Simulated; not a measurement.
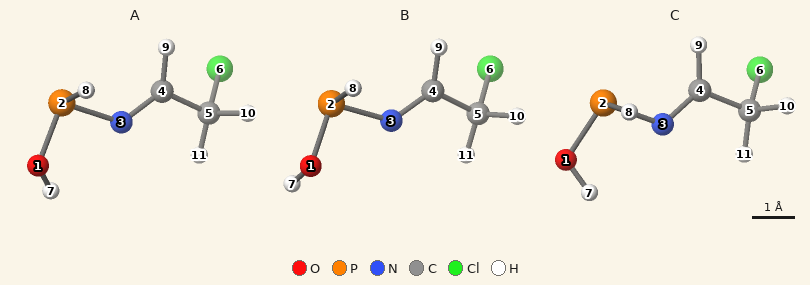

3 geometries from a converged minimum-energy path of C₂H₅ClNOP, shuffled. The picture is a ball-and-stick view, seen at a tilt.

Theory: RKS PBE-D4/def2-SVP. Set-up: 7 movable images; climbing image; force threshold 0.05 eV/Å; iteration limit 60; starting path by image-dependent pair potential.

Q: Which frame is the transition state?

A: A. In order along the path, whose images run from 0 to 8: C (image 0, 0.00 kcal/mol), A (image 3, +2.62 kcal/mol), B (image 6, +0.63 kcal/mol). The motion is a rotation about the O1–P2 bond by about 140°, with a turn of about 35° about P2–N3. No bond forms or breaks between the ends. Among the angles between lasting bonds that change up to the highest image: N3–P2–H8 92.1° → 98.3°, P2–N3–C4 122.3° → 126.9°.

The run took 5.2 min on 2 threads of Intel(R) Xeon(R) Processor @ 2.50GHz (Skylake/Cascade Lake), with other jobs on the host, peak memory 0.17 GiB.
